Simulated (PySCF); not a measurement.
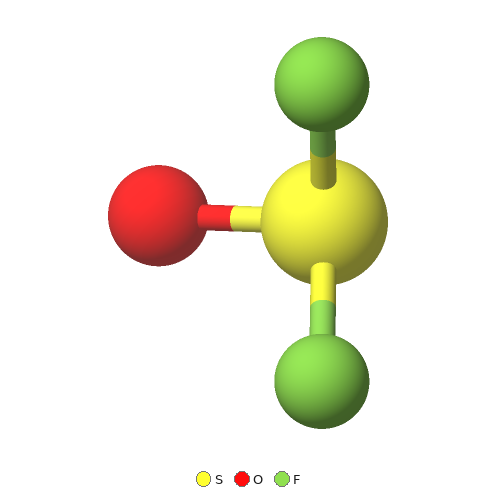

Ball-and-stick drawing of a structure.

Computed geometry: PBE0/def2-TZVP optimisation.

Describe the molecule.

Formula SOF2. The point group is Cs. Coordination: 1 S trigonal pyramidal.

The parts below concern this one geometry. Atoms keep their numbers from picture to picture.

Vibrations

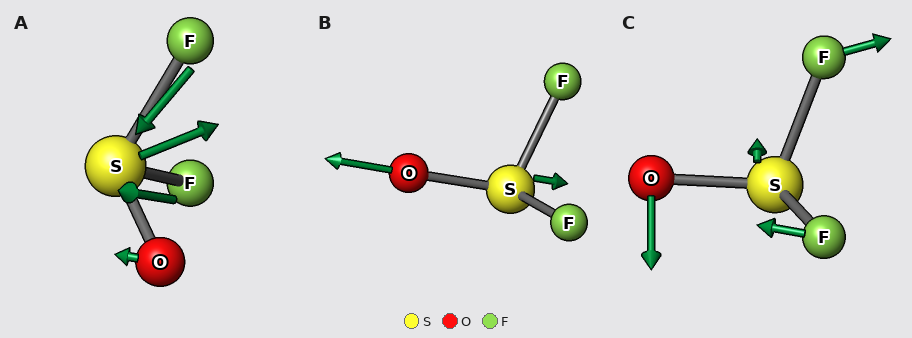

3 normal modes of one molecule or complex, as arrows. Harmonic vibrations computed with RKS-based PBE0, S def2-TZVP, O def2-TZVP, F def2-TZVP; non-relativistic; density fitting (PySCF 2.14.0) at a stationary point of the same level.

**Match the panels to the wavenumbers 394 cm⁻¹, 827 cm⁻¹, 1373 cm⁻¹.**

A: 827 cm⁻¹, in-phase stretching of 2 F–S bonds
B: 1373 cm⁻¹, O–S stretching
C: 394 cm⁻¹, F–S–O bending

Thermal motion

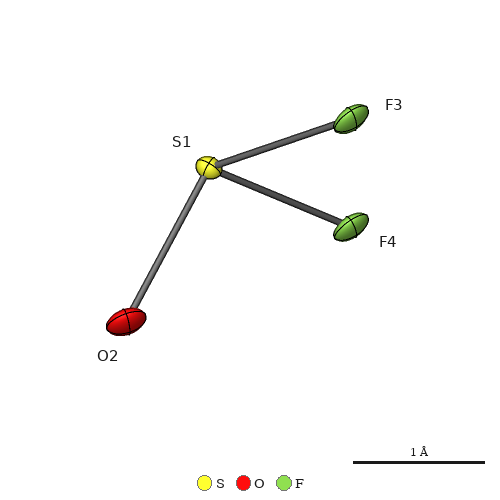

Displacement ellipsoids at the 50 % level, enlarged 3 times, from the internal vibrations of the free molecule (harmonic, no overall translation or rotation; no half-axis is drawn under 0.075 Å). Vibrations computed with RKS-based PBE0, S def2-TZVP, O def2-TZVP, F def2-TZVP; non-relativistic; density fitting (PySCF 2.14.0). Temperature: 200 K.

Give the displacement parameters, one line for each set of equivalent atoms.

```csv
atom,U_eq (Å²),rms amplitudes (Å)
S1,0.00043,"0.019, 0.021, 0.022"
O2,0.00098,"0.019, 0.034, 0.038"
"F3, F4",0.00087,"0.016, 0.033, 0.036"
```

Dipole moment

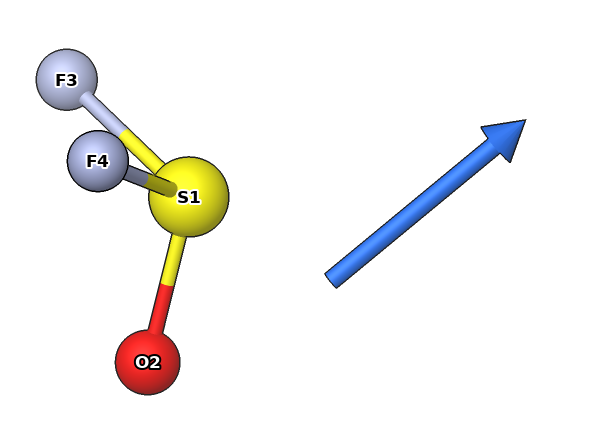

The arrow beside the molecule shows the direction of the dipole moment, from the negative to the positive end (its length means nothing). Level of theory: RKS-based PBE0, S def2-TZVP, O def2-TZVP, F def2-TZVP; non-relativistic; density fitting (PySCF 2.14.0).

**Estimate the dipole moment.**

1.65 D; it points from the side of O2 to the side of S1 (the outermost atoms at the two ends).

Time and hardware: the PySCF run behind this (4 atoms in its input) took 32 s of wall time on 4 threads of Arm Neoverse V2. The host was shared with other jobs.
